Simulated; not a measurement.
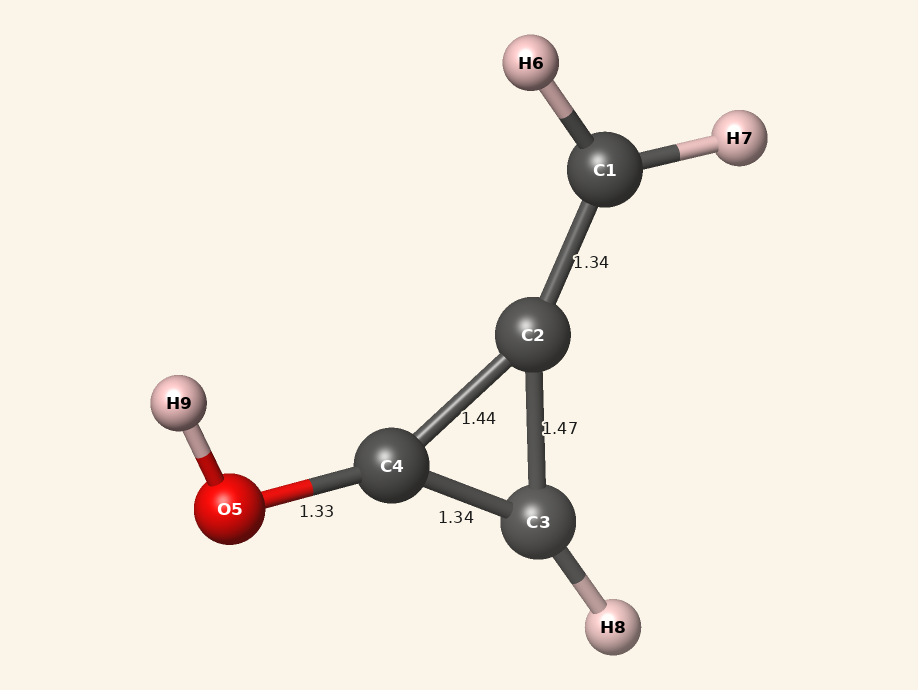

Bond lengths are marked in Å; every bond is drawn as one stick. Computed geometry: PBE-D4/def2-SVP optimisation. No frequency run is at hand to confirm it as a minimum.

### Assign a bond order to each marked bond.

C1–C2 double; C2–C3 single; C2–C4 single; C3–C4 double; C4–O5 single.

### Write the SMILES.

C=C1C=C1O

Cost: the run behind this (9 atoms in its input) took 11 s on 2 threads of Arm Neoverse V2. The host was shared, and the program was a development build.
